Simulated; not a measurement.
# Simulated STM of Pd(110)-(3x1)-S, longbridge site

Aim: Tersoff-Hamann images and vacuum spectra of Pd(110)-(3x1)-S, longbridge site.

Main program and level: unnamed code; plane-wave DFT, PBE, built-in PAW, in the first sound run; inputs show where later runs differ.

### Step 1. Set-up

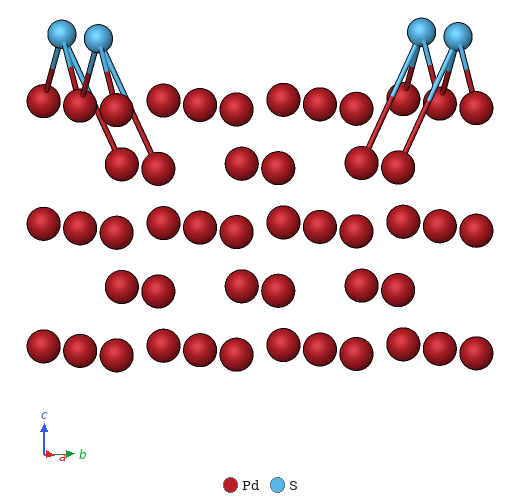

The cell as given, from the side, with the c axis up (palladium red, sulfur blue). 2×1×1 cells are drawn. Some periodic images of atoms are drawn too.

The cell holds 16 atoms: 15 Pd and 1 S. Its edges and angles: a = 3.890 Å, b = 8.252 Å, c = 24.053 Å, α = 90.0°, β = 90.0°, γ = 90.0°. Vacuum lies along c.

### Step 2. Relaxing the slab

The structure is relaxed first, because levels and dipoles at a surface follow the positions of the outer atoms.

input.yaml

```yaml
crystal:
  lattice:
    - [3.89, 0.0, 0.0]
    - [0.0, 8.2519361364, 0.0]
    - [0.0, 0.0, 24.0532955901]
  atoms:
    - { symbol: Pd, position: [0.0, 0.0, 0.3533819292] }
    - { symbol: Pd, position: [0.0, 0.33333333, 0.3533819292] }
    - { symbol: Pd, position: [0.0, 0.66666667, 0.3533819292] }
    - { symbol: Pd, position: [0.5, 0.16666667, 0.4105600687] }
    - { symbol: Pd, position: [0.5, 0.5, 0.4105600687] }
    - { symbol: Pd, position: [0.5, 0.83333333, 0.4105600687] }
    - { symbol: Pd, position: [0.0, 0.0, 0.4677382081] }
    - { symbol: Pd, position: [0.0, 0.33333333, 0.4677382081] }
    - { symbol: Pd, position: [0.0, 0.66666667, 0.4677382081] }
    - { symbol: Pd, position: [0.5, 0.16666667, 0.5249163476] }
    - { symbol: Pd, position: [0.5, 0.5, 0.5249163476] }
    - { symbol: Pd, position: [0.5, 0.83333333, 0.5249163476] }
    - { symbol: Pd, position: [0.0, 0.0, 0.582094487] }
    - { symbol: Pd, position: [0.0, 0.33333333, 0.582094487] }
    - { symbol: Pd, position: [0.0, 0.66666667, 0.582094487] }
    - { symbol: S, position: [0.5, 0.0, 0.6466180708] }
kpoints:
  mp_grid: { grid: [7, 4, 1] }
hamiltonian:
  xc: pbe
scf:
  occupations: { method: fermi_dirac, width: 0.1 }
  convergence: { dr2_threshold: 1.0e-08 }
efield:
  axis: 3
  dipole_correction: true
  ramp_position: 0.97
  ramp_width: 0.06
relax:
  f_tol: 0.015
  max_steps: 90
  constraints: [{ sites: [0, 1, 2, 3, 4, 5] }]
output:
  write_potential: true
  write_density: true
  volumetric_format: npy
```

Command:

```sh
$ dft run input.yaml --threads 4 --pin off --max-ram 12288MiB --backend cpu --events-out ev --progress --plain --runs-dir out
```

Numbers of over 12 decimals in the logs are rounded to 6 here.

The log of the run:

```text
Engine: dft, aarch64-unknown-linux-gnu
Pseudopotentials: kind: paw
Pseudopotential: Pd, paw, valence charge 18, recommended cutoff 420 eV (normal), Pd.paw
Pseudopotential: S, paw, valence charge 6, recommended cutoff 420 eV (normal), S.paw
Functional definition: PBE
  parameter kappa = 0.804
  parameter beta = 0.066725
  exchange = pbe_x(kappa = kappa, mu = beta*pi^2/3)
  correlation = pbe_c(beta = beta)
Crystal: 16 atoms, lattice volume = 772.112 Å³
Basis set: ecut = 420 eV, 15143 PW (Γ), exchange–correlation on 54×120×324 points (8 copies of the dense FFT grid, shifted against one another)
Bands: 166, of which v1, the nominal top of the filled ones, is band 138 counted from 1 (137 counted from 0)
Symmetry: 4 space group operations
Space group: Pmm2 (ITA 25), of the structure as read, at distance tolerance 9.2e-5 Å
k-points: 12 of 28
Non-local potential: Pd, projectors of the file, l = 0: 2, l = 1: 2, l = 2: 2, l = 3: 1
Non-local potential: S, projectors of the file, l = 0: 2, l = 1: 2, l = 2: 2
PAW form: soft (Blöchl's): semilocal exchange-correlation on the pseudo side does not see the compensation charge
PAW one-centre angular grid: Pd, 590 points (default); XC on 64 Gauss nodes
PAW one-centre angular grid: S, 110 points (default); XC on 64 Gauss nodes
Initial density: superposition of atomic densities (neutral atoms: chi_scale 0, normalization atom), corrected by the library's trained network
Initial wavefunctions: pseudopotential atomic-orbital guess
Functional: x = pbe(κ = 0.804, μ = 0.219515), c = pbe(β = 0.066725)
SCF iter   1: F=—  HF=-105489.513142 eV  |F-HF|=—  |Δ(HF+E_count)|=         —  Δρ=6.71e-3  dr2=1.73e0  ethr=1.77e-3  p=-0.121 e·Å  D=-2.83e-2 V/Å  ΔV_dip=0.68 eV  dr2_dipole=5.55e-4  V_vac-E_F(+/−)=5.24/4.56 eV  ⟨swp⟩=7.2  Hψ=8634  notcnv=0  defer=80
efield: sawtooth ramp at fractional position 0.9700 (set: `efield.ramp_position`, or a place that a band, a saddle search or an elastic batch's reference lends), width 0.0600; the density the first Hamiltonian is built on has a dipole p = -0.121 e·Å; the dipole correction subtracts the counter field D = -2.83e-2 V/Å, which shifts the + side's vacuum level by +0.68 eV against the − side's; the planar-averaged density in the ramp window peaks in size at 2.7e-6 e/Å³
preconditioner: auto → LDOS  [metal: Δε(μ)=0.010 eV  Ē_g=6.541 eV  σ=0.100 eV  W_gap=0.02  n_scr=168 (ndim 8)  ℏωp=16.7 eV  f_vac=0.626  D(μ)=31.88/eV (n_scr^D=264)  β→1.0]
SCF iter   2: F=—  HF=-105489.466776 eV  |F-HF|=—  |Δ(HF+E_count)|=   4.64e-2  Δρ=4.80e-3  dr2=2.51e-1  ethr=6.28e-4  p=-0.124 e·Å  D=-2.90e-2 V/Å  ΔV_dip=0.70 eV  dr2_dipole=1.38e-3  V_vac-E_F(+/−)=5.48/4.79 eV  ⟨swp⟩=2.5  Hψ=2442  notcnv=0  defer=137
SCF iter   3: F=—  HF=-105489.448041 eV  |F-HF|=—  |Δ(HF+E_count)|=   1.87e-2  Δρ=1.86e-3  dr2=1.48e-1  ethr=9.08e-5  p=-0.131 e·Å  D=-3.07e-2 V/Å  ΔV_dip=0.74 eV  dr2_dipole=6.84e-4  V_vac-E_F(+/−)=5.48/4.74 eV  ⟨swp⟩=2.0  Hψ=2965  notcnv=0  defer=137
SCF iter   4: F=—  HF=-105489.439053 eV  |F-HF|=—  |Δ(HF+E_count)|=   8.99e-3  Δρ=1.07e-3  dr2=1.57e-2  ethr=5.36e-5  p=-0.131 e·Å  D=-3.07e-2 V/Å  ΔV_dip=0.74 eV  dr2_dipole=7.18e-4  V_vac-E_F(+/−)=5.53/4.79 eV  ⟨swp⟩=2.2  Hψ=2473  notcnv=0  defer=137
SCF iter   5: F=—  HF=-105489.439180 eV  |F-HF|=—  |Δ(HF+E_count)|=   1.27e-4  Δρ=4.27e-4  dr2=3.59e-3  ethr=5.68e-6  p=-0.131 e·Å  D=-3.06e-2 V/Å  ΔV_dip=0.74 eV  dr2_dipole=1.52e-4  V_vac-E_F(+/−)=5.53/4.80 eV  ⟨swp⟩=2.1  Hψ=2594  notcnv=0  defer=137
SCF iter   6: F=—  HF=-105489.439215 eV  |F-HF|=—  |Δ(HF+E_count)|=   3.52e-5  Δρ=1.65e-4  dr2=3.63e-4  ethr=1.30e-6  p=-0.129 e·Å  D=-3.03e-2 V/Å  ΔV_dip=0.73 eV  dr2_dipole=2.34e-6  V_vac-E_F(+/−)=5.52/4.80 eV  ⟨swp⟩=2.0  Hψ=2565  notcnv=0  defer=137
SCF iter   7: F=—  HF=-105489.439213 eV  |F-HF|=—  |Δ(HF+E_count)|=   2.19e-6  Δρ=6.88e-5  dr2=8.67e-5  ethr=1.31e-7  p=-0.129 e·Å  D=-3.02e-2 V/Å  ΔV_dip=0.73 eV  dr2_dipole=2.54e-6  V_vac-E_F(+/−)=5.52/4.80 eV  ⟨swp⟩=2.2  Hψ=2825  notcnv=0  defer=137
SCF iter   8: F=—  HF=-105489.439323 eV  |F-HF|=—  |Δ(HF+E_count)|=   1.09e-4  Δρ=3.72e-5  dr2=1.99e-5  ethr=3.14e-8  p=-0.129 e·Å  D=-3.02e-2 V/Å  ΔV_dip=0.73 eV  dr2_dipole=6.09e-7  V_vac-E_F(+/−)=5.52/4.80 eV  ⟨swp⟩=2.0  Hψ=2307  notcnv=0  defer=137
SCF iter   9: F=—  HF=-105489.439146 eV  |F-HF|=—  |Δ(HF+E_count)|=   1.76e-4  Δρ=1.72e-5  dr2=5.09e-6  ethr=7.23e-9  p=-0.129 e·Å  D=-3.02e-2 V/Å  ΔV_dip=0.73 eV  dr2_dipole=1.66e-7  V_vac-E_F(+/−)=5.52/4.80 eV  ⟨swp⟩=1.7  Hψ=2235  notcnv=0  defer=137
SCF iter  10: F=—  HF=-105489.439147 eV  |F-HF|=—  |Δ(HF+E_count)|=   7.11e-7  Δρ=7.88e-6  dr2=8.82e-7  ethr=1.84e-9  p=-0.129 e·Å  D=-3.02e-2 V/Å  ΔV_dip=0.73 eV  dr2_dipole=7.14e-11  V_vac-E_F(+/−)=5.52/4.80 eV  ⟨swp⟩=1.7  Hψ=2207  notcnv=0  defer=137
SCF iter  11: F=—  HF=-105489.439148 eV  |F-HF|=—  |Δ(HF+E_count)|=   7.09e-7  Δρ=2.30e-6  dr2=1.40e-7  ethr=3.19e-10  p=-0.129 e·Å  D=-3.02e-2 V/Å  ΔV_dip=0.73 eV  dr2_dipole=5.13e-9  V_vac-E_F(+/−)=5.52/4.80 eV  ⟨swp⟩=1.8  Hψ=2333  notcnv=0  defer=137
SCF iter  12: F=—  HF=-105489.439148 eV  |F-HF|=—  |Δ(HF+E_count)|=   1.11e-7  Δρ=1.10e-6  dr2=2.76e-8  ethr=5.07e-11  p=-0.129 e·Å  D=-3.02e-2 V/Å  ΔV_dip=0.73 eV  dr2_dipole=2.41e-9  V_vac-E_F(+/−)=5.52/4.80 eV  ⟨swp⟩=2.0  Hψ=2289  notcnv=0  defer=137
SCF iter  13: F=-105489.439148 eV  HF=-105489.439148 eV  |F-HF|=2.80e-8  |Δ(HF+E_count)|=   2.49e-8  Δρ=5.63e-7  dr2=4.65e-9  ethr=3.62e-12  p=-0.129 e·Å  D=-3.02e-2 V/Å  ΔV_dip=0.73 eV  dr2_dipole=1.28e-10  V_vac-E_F(+/−)=5.52/4.80 eV  ⟨swp⟩=8.5  Hψ=11848  notcnv=0
SCF 1 converged in 13 iterations: F = -105489.439148 eV  dr2 = 4.65e-9
  greatest PAW one-centre occupation: 0.999 electrons in one spin orbital (limit 2), on the Pd atom at site 14 (counted from 0), in its partial waves of l = 0
relax step   1: F+E_penalty+E_count = -105489.43914785 eV  Δ(F+E_penalty+E_count) = +0.000e0 eV  max|allowed force component| = 1.979e0 eV/Å  Δτ_max = 0.0000 Å  (13 SCF iters, accepted)
Initial density: handed on by an earlier stage of this run
Initial wavefunctions: those handed on with the density
iter 1 solved again at ethr=9.54e-4 eV; its pass at ethr=3.10e-3 eV (dr2=2.63e0 eV) is discarded
SCF iter   1: F=—  HF=-105490.099988 eV  |F-HF|=—  |Δ(HF+E_count)|=         —  Δρ=9.19e-3  dr2=2.62e0  ethr=9.54e-4  p=-0.129 e·Å  D=-3.02e-2 V/Å  ΔV_dip=0.73 eV  dr2_dipole=6.25e-1  V_vac-E_F(+/−)=5.51/4.79 eV  ⟨swp⟩=1.0  Hψ=7172  notcnv=0  defer=135
[...]
SCF 3 converged in 12 iterations: F = -105490.051556 eV  dr2 = 5.67e-9
relax step   3: F+E_penalty+E_count = -105490.05155560 eV  Δ(F+E_penalty+E_count) = -8.211e-2 eV  max|allowed force component| = 6.435e-2 eV/Å  Δτ_max = 0.1678 Å  (12 SCF iters, accepted)
[...]
relax step   4: F+E_penalty+E_count = -105490.05276199 eV  Δ(F+E_penalty+E_count) = -1.206e-3 eV  max|allowed force component| = 4.051e-2 eV/Å  Δτ_max = 0.0183 Å  (10 SCF iters, accepted)
SCF iter   1: F=—  HF=-105490.053580 eV  |F-HF|=—  |Δ(HF+E_count)|=         —  Δρ=3.82e-4  dr2=1.48e-3  ethr=4.06e-6  p=-0.053 e·Å  D=-1.23e-2 V/Å  ΔV_dip=0.30 eV  dr2_dipole=1.16e-4  V_vac-E_F(+/−)=5.05/4.75 eV  ⟨swp⟩=2.4  Hψ=3536  notcnv=0  defer=138
efield: sawtooth ramp at fractional position 0.9700 (set: `efield.ramp_position`, or a place that a band, a saddle search or an elastic batch's reference lends), width 0.0600; the density the first Hamiltonian is built on has a dipole p = -0.053 e·Å; the dipole correction subtracts the counter field D = -1.23e-2 V/Å, which shifts the + side's vacuum level by +0.30 eV against the − side's; the planar-averaged density in the ramp window peaks in size at 6.5e-7 e/Å³
preconditioner: auto → LDOS  [metal: Δε(μ)=0.010 eV  Ē_g=6.661 eV  σ=0.100 eV  W_gap=0.02  n_scr=168 (ndim 8)  ℏωp=16.7 eV  f_vac=0.630  D(μ)=31.08/eV (n_scr^D=252)  β→1.0]
SCF iter   2: F=—  HF=-105490.053551 eV  |F-HF|=—  |Δ(HF+E_count)|=   2.89e-5  Δρ=2.35e-4  dr2=7.51e-4  ethr=5.38e-7  p=-0.054 e·Å  D=-1.26e-2 V/Å  ΔV_dip=0.30 eV  dr2_dipole=2.20e-5  V_vac-E_F(+/−)=5.05/4.75 eV  ⟨swp⟩=2.6  Hψ=3491  notcnv=0  defer=140
SCF iter   3: F=—  HF=-105490.053381 eV  |F-HF|=—  |Δ(HF+E_count)|=   1.70e-4  Δρ=8.36e-5  dr2=1.32e-4  ethr=2.72e-7  p=-0.054 e·Å  D=-1.25e-2 V/Å  ΔV_dip=0.30 eV  dr2_dipole=4.70e-6  V_vac-E_F(+/−)=5.05/4.75 eV  ⟨swp⟩=2.1  Hψ=3123  notcnv=0  defer=140
SCF iter   4: F=—  HF=-105490.053362 eV  |F-HF|=—  |Δ(HF+E_count)|=   1.94e-5  Δρ=3.11e-5  dr2=1.57e-5  ethr=4.77e-8  p=-0.054 e·Å  D=-1.26e-2 V/Å  ΔV_dip=0.30 eV  dr2_dipole=9.43e-7  V_vac-E_F(+/−)=5.05/4.75 eV  ⟨swp⟩=2.0  Hψ=2788  notcnv=0  defer=140
SCF iter   5: F=—  HF=-105490.053180 eV  |F-HF|=—  |Δ(HF+E_count)|=   1.81e-4  Δρ=1.28e-5  dr2=3.13e-6  ethr=5.68e-9  p=-0.054 e·Å  D=-1.26e-2 V/Å  ΔV_dip=0.30 eV  dr2_dipole=4.82e-8  V_vac-E_F(+/−)=5.05/4.75 eV  ⟨swp⟩=2.1  Hψ=2524  notcnv=0  defer=140
SCF iter   6: F=—  HF=-105490.053181 eV  |F-HF|=—  |Δ(HF+E_count)|=   7.15e-7  Δρ=6.28e-6  dr2=5.31e-7  ethr=1.14e-9  p=-0.054 e·Å  D=-1.26e-2 V/Å  ΔV_dip=0.30 eV  dr2_dipole=8.98e-10  V_vac-E_F(+/−)=5.05/4.75 eV  ⟨swp⟩=1.5  Hψ=1927  notcnv=0  defer=140
SCF iter   7: F=—  HF=-105490.053181 eV  |F-HF|=—  |Δ(HF+E_count)|=   1.80e-7  Δρ=2.88e-6  dr2=1.42e-7  ethr=1.92e-10  p=-0.054 e·Å  D=-1.26e-2 V/Å  ΔV_dip=0.30 eV  dr2_dipole=6.59e-9  V_vac-E_F(+/−)=5.05/4.75 eV  ⟨swp⟩=2.2  Hψ=2662  notcnv=0  defer=140
SCF iter   8: F=—  HF=-105490.053181 eV  |F-HF|=—  |Δ(HF+E_count)|=   1.33e-7  Δρ=1.37e-6  dr2=3.09e-8  ethr=5.16e-11  p=-0.054 e·Å  D=-1.26e-2 V/Å  ΔV_dip=0.30 eV  dr2_dipole=1.92e-9  V_vac-E_F(+/−)=5.05/4.75 eV  ⟨swp⟩=1.4  Hψ=1894  notcnv=0  defer=139
SCF iter   9: F=-105490.053181 eV  HF=-105490.053181 eV  |F-HF|=8.77e-9  |Δ(HF+E_count)|=   4.78e-8  Δρ=4.05e-7  dr2=2.30e-9  ethr=3.62e-12  p=-0.054 e·Å  D=-1.26e-2 V/Å  ΔV_dip=0.30 eV  dr2_dipole=1.02e-12  V_vac-E_F(+/−)=5.05/4.75 eV  ⟨swp⟩=8.2  Hψ=11902  notcnv=0
SCF 5 converged in 9 iterations: F = -105490.053181 eV  dr2 = 2.30e-9
relax step   5: F+E_penalty+E_count = -105490.05318126 eV  Δ(F+E_penalty+E_count) = -4.193e-4 eV  max|allowed force component| = 7.814e-3 eV/Å  Δτ_max = 0.0068 Å  (9 SCF iters, accepted)
NSCF: frozen V_eff on 12 k-points
the band table was solved once a step of the walk had ended and its energy, with any forces and stress, was formed, with the checks that follow a solve (9865 applications of the Hamiltonian). They found nothing against the state; the energy, forces and stress were not computed again (output.eigenvalues in the input reference)
SCF converged after 9 iterations
Free energy (F): -105490.053181 eV
Harris-Foulkes:  -105490.053181 eV  (|F-HF|=8.77e-9)
Internal energy: -105489.062043 eV  (E = F + TS)
E sigma→0 (E₀):  -105489.557612 eV
Entropy (-TS):   -0.991138 eV (-61.946 meV/atom)
Fermi energy:    2.464452 eV
Dipole field:    D = -0.012613 V/Å  (p = -0.053818 e·Å, saw-weighted, corrected)
Work function:   Φ+ = 5.0542 eV   Φ− = 4.7508 eV
Levels:          The Fermi level and band energies are counted from a zero that moves with the ramp; work functions are not
--- Per-component energies (eV) ---
  E_band       = -6690.367607
  E_kinetic    = 7807.655901
  E_local      = -451974.153647  (includes V_loc(G=0)·N_el)
  E_nonlocal   = 3294.316502
  E_hartree    = 221192.787692
  E_xc         = -2616.564483
  E_vxc        = -3246.693806  (∫ρ·V_xc dr)
  E_paw        = -56859.361435  (= ΣΔE_a)
  E_vpaw       = -4954.833512  (= ΣTr[D̂ρ^β])
  E_aug_tail   = 0.003317  (compensation charges beyond the density's cutoff)
  E_efield     = 0.000339  (sawtooth field / dipole correction)
  E_vefield    = -2.229901  (∫n·V_field dr)
  E_ewald      = 173666.253772
  E_smearing   = -0.991138  (= −TS)
  E_closure    = -0.000000  (closes the sum)
  Σ components = -105490.053181   (vs F -105490.053181, Δ=0.00e0)
--- Forces (eV/Å), atoms counted from 1 ---
  atom   1  Pd     0.00000000     0.00000000     0.18929301
  atom   2  Pd     0.00000000    -0.01425931     0.28745850
  atom   3  Pd     0.00000000     0.01425931     0.28745850
  atom   4  Pd     0.00000000     0.04096236    -0.21829003
  atom   5  Pd     0.00000000     0.00000000    -0.32318012
  atom   6  Pd     0.00000000    -0.04096236    -0.21829003
  atom   7  Pd     0.00000000     0.00000000    -0.00407504
  atom   8  Pd     0.00000000     0.00017893     0.00047449
  atom   9  Pd     0.00000000    -0.00017893     0.00047449
  atom  10  Pd     0.00000000     0.00023304     0.00121374
  atom  11  Pd     0.00000000     0.00000000     0.00049612
  atom  12  Pd     0.00000000    -0.00023304     0.00121374
  atom  13  Pd     0.00000000     0.00000000     0.00200268
  atom  14  Pd     0.00000000    -0.00781387    -0.00153758
  atom  15  Pd     0.00000000     0.00781387    -0.00153758
  atom  16  S      0.00000000     0.00000000    -0.00315721
  max |Σ_I F_I| component: 1.77e-5 eV/Å
--- Band table (eV; the first three rows and the last of 12) ---
  k-point 0: bands = [... 134 lower, 2.2597, 2.3193, 2.3206, 2.5138, 2.5219, 2.6016, 2.6032, 2.6615, ... 24 higher]
  k-point 1: bands = [... 134 lower, 2.3298, 2.3935, 2.4476, 2.4865, 2.5152, 2.6321, 2.6700, 2.8976, ... 24 higher]
  k-point 2: bands = [... 134 lower, 2.3254, 2.3781, 2.4914, 2.5433, 2.5610, 2.6741, 2.6781, 3.0288, ... 24 higher]
  k-point 11: bands = [... 134 lower, 2.3747, 2.4081, 2.4583, 2.5101, 2.5219, 2.5443, 2.7636, 3.4452, ... 24 higher]
--- Relaxed structure (5 steps of the walk, 5 accepted, 0 SCFs on fresh bases) ---
  F+E_penalty+E_count = -105490.05318126 eV   max|allowed force component| = 7.814e-3 eV/Å
  atoms:
    - { symbol: Pd, position: [0.0, 0.0, 0.3533819292] }
    - { symbol: Pd, position: [0.0, 0.33333333, 0.3533819292] }
    - { symbol: Pd, position: [0.0, 0.66666667, 0.3533819292] }
    - { symbol: Pd, position: [0.5, 0.16666667, 0.410560] }
    - { symbol: Pd, position: [0.5, 0.5, 0.410560] }
    - { symbol: Pd, position: [0.5, 0.83333333, 0.410560] }
    - { symbol: Pd, position: [0.0, 0.0, 0.468944] }
    - { symbol: Pd, position: [0.0, 0.333613, 0.469599] }
    - { symbol: Pd, position: [0.0, 0.666387, 0.469599] }
    - { symbol: Pd, position: [0.5, 0.167203, 0.530302] }
    - { symbol: Pd, position: [0.5, 0.5, 0.529597] }
    - { symbol: Pd, position: [0.5, 0.832797, 0.530302] }
    - { symbol: Pd, position: [0.0, 0.0, 0.586908] }
    - { symbol: Pd, position: [0, 0.336905, 0.585332] }
    - { symbol: Pd, position: [0, 0.663095, 0.585332] }
    - { symbol: S, position: [0.5, 0.0, 0.631374] }
```

It took 4.3 min on 4 threads of Arm Neoverse V2, shared host; peak memory 2.9 GiB; 16 min of CPU time.

The steps of the relaxation:

```csv
step,energy less that of the first step (eV),largest force component (eV/Å)
1,0.0000,1.9794
2,-0.5303,0.8619
3,-0.6124,0.0644
4,-0.6136,0.0405
5,-0.6140,0.0078
```

Forces are held to the 4 operations that the run works with; a distortion that breaks them can't arise in this run.

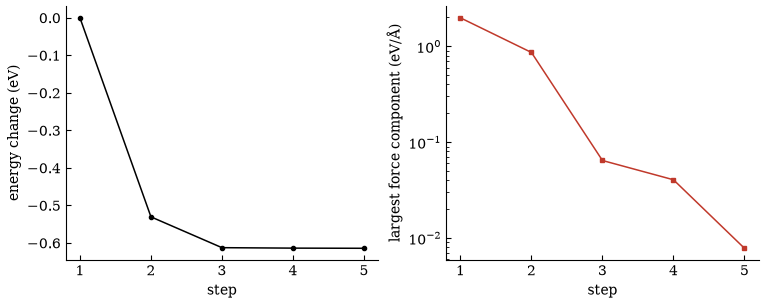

Energy and largest force along the relaxation.

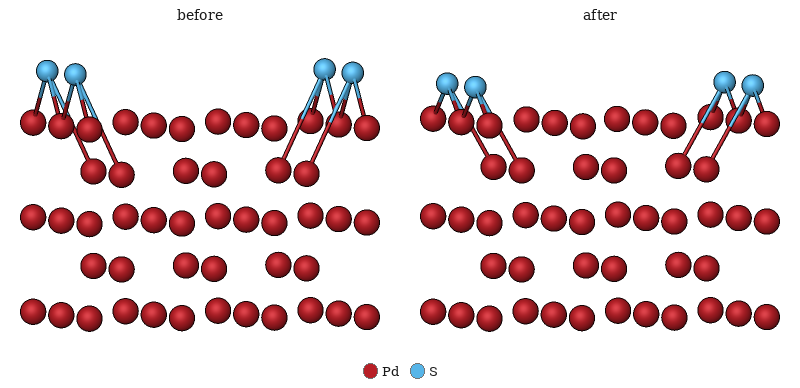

The structure before and after the relaxation, drawn at the same scale.

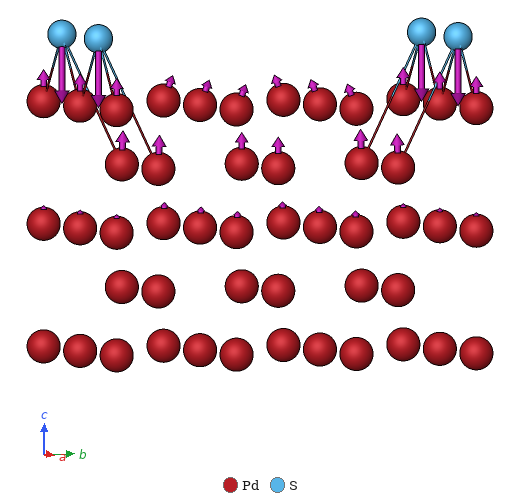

Displacements in the relaxation, exaggerated; the longest in the cell stands for 0.37 Å. 2×1×1 cells are drawn. Some periodic images of atoms are drawn too.

The atoms that moved most (Å):

```csv
atom,dx,dy,dz,length
S16,0.000,0.000,-0.367,0.367
Pd10,0.000,0.004,0.130,0.130
Pd12,0.000,-0.004,0.130,0.130
Pd13,0.000,0.000,0.116,0.116
Pd11,0.000,0.000,0.113,0.113
Pd15,0.000,-0.029,0.078,0.083
Pd14,0.000,0.029,0.078,0.083
Pd8,0.000,0.002,0.045,0.045
```

Numbers from this step:

```
energy at zero smearing        : -105489.5576 eV
work function, upper face      : 5.054 eV
work function, lower face      : 4.751 eV
dipole along the normal        : -0.05382 e·Å
step between the vacuum levels : 0.3034 eV
```

The relaxation took 5 steps and lowered the energy by 0.61 eV; the largest force on the free atoms ends at 0.0078 eV/Å.

The work function of the upper face is 5.05 eV.

(Continued in part 2 of 3.)

[Logs are printed without paths, hosts, clocks, repeated set-up lines and the standing remarks that a program may print on its own settings, such as how far it seeks lower states.]

[Hosts, paths, dates, database ids (printed as entryN), source tags and the programs' standing remarks are cut or masked in the printed files.]
